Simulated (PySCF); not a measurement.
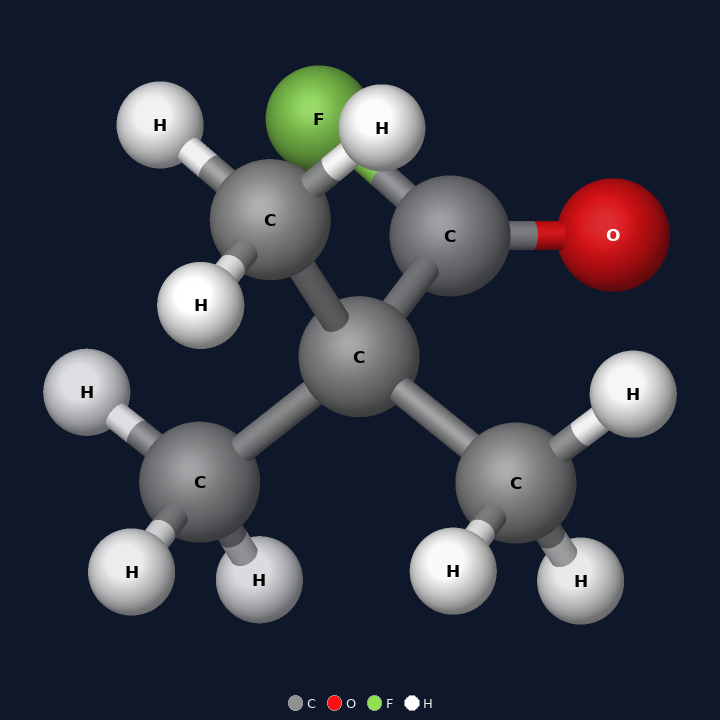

Rendered structure (ball-and-stick style).

What does the picture show?

It has 16 atoms: 5 carbon, 9 hydrogen, 1 fluorine and 1 oxygen (C₅H₉FO). SMILES: `CC(C)(C)C(=O)F`. It has no ring. Among its groups: C–F bond. Coordination: 4 C tetrahedral; 1 C trigonal planar.

More results for the same structure follow; atom numbers are the same in all pictures, views and colours differ. The computed structure is the end point of a PBE0-D3(BJ)/def2-SVP optimisation. No frequency run is at hand to confirm it as a minimum.

### Shape

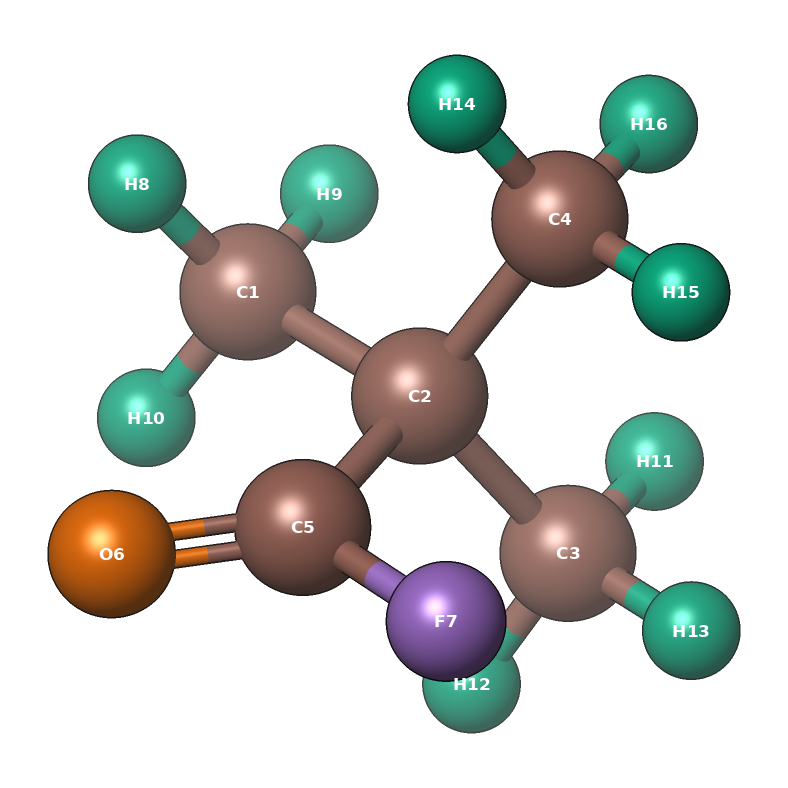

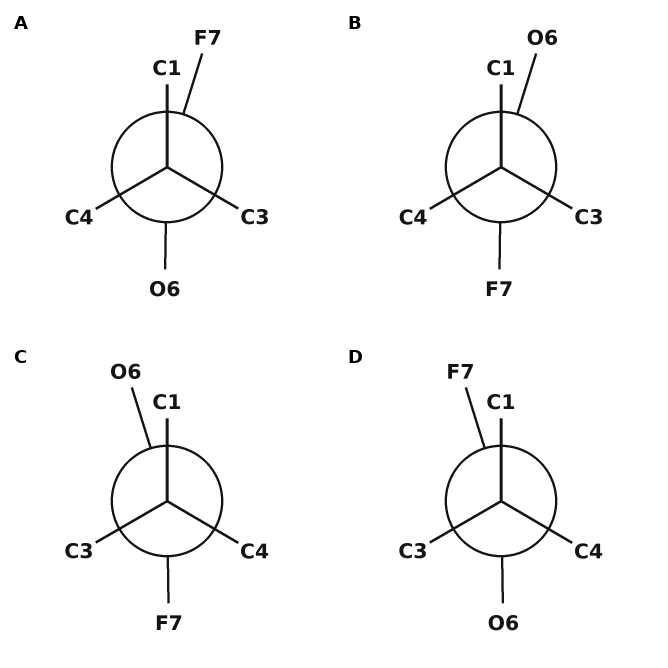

Atoms fade into the background with distance from the viewer. Bonds that would overlap in a projection are set slightly apart. No frequency run is at hand to confirm it as a minimum.

> Which Newman projection shows the view along C2–C5, with C2 in front?

B. The torsion angle C1–C2–C5–F7 is −179°, antiperiplanar (anti).

### NMR shielding

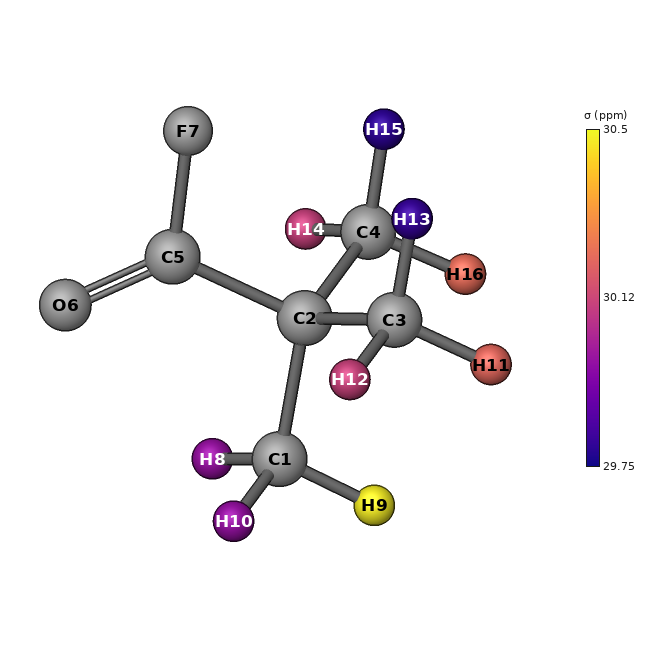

Atoms are coloured by their isotropic NMR shieldings (H only, the others grey). No frequency run is at hand to confirm it as a minimum. Method: GIAO ωB97X-D/pcSseg-1 NMR shielding, non-relativistic, IEF-PCM chloroform (PySCF 2.14.0).

> Which H atom is the most shielded (lowest chemical shift)?

H9 (30.48 ppm).

> Which H atom is the least shielded (highest chemical shift)?

H13, H15 (29.79 to 29.81 ppm).

> How wide is the range of H shifts?

0.69 ppm.

Give the isotropic NMR shieldings of the H atoms atom by atom.

```tsv
atom	σ (ppm)
H8	29.99
H9	30.48
H10	29.99
H11	30.21
H12	30.11
H13	29.81
H14	30.11
H15	29.79
H16	30.22
```

### Electronic properties

No frequency run is at hand to confirm it as a minimum. Properties computed with BHandHLYP/aug-pcX-1 (pcseg-1 on H), gas phase (PySCF 2.14.0).

> Give the dipole moment at this level.

3.20 D.

> Give the LUMO energy (Kohn–Sham orbital) at this level.

0.48 eV.

> What is the HOMO energy (Kohn–Sham orbital)?

−10.30 eV.

### Excitation

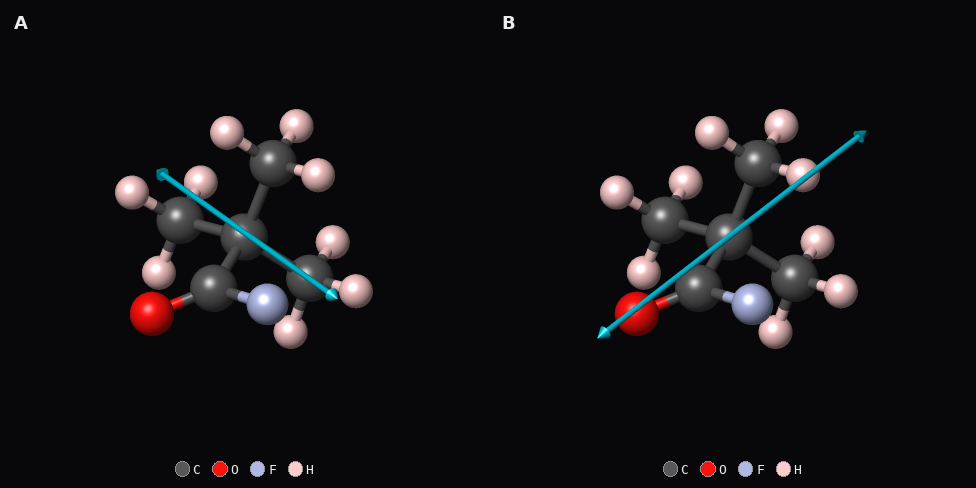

The double arrows show the directions of two transition dipoles from the ground state (lengths mean nothing). No frequency run is at hand to confirm it as a minimum. Properties computed with TDDFT PBE0/def2-SVPD, vertical, IEF-PCM acetone (non-equilibrium linear response), core orbitals frozen in the response (PySCF 2.14.0).

> One belongs to singlet state 3 and one to singlet state 5. Which is which?

A: state 5, 8.33 eV (149 nm), oscillator strength 0.024, mainly HOMO → LUMO+1 (weight 0.95).
B: state 3, 7.82 eV (158 nm), oscillator strength 0.050, mainly HOMO−1 → LUMO (weight 0.99).

Cost: 4 timed runs behind this (inputs of 16 atoms) took 18 to 61 s of wall time each, on one thread of Arm Neoverse V2. Among them: wB97X-D/pcSseg-1 NMR shielding, 18 s; TDDFT PBE0/def2-SVPD, 25 s; PBE0-D3(BJ)/def2-SVP geometry optimisation, 61 s. The times give a sense of scale, and aren't a controlled comparison. The hosts were shared, so the times are rough.
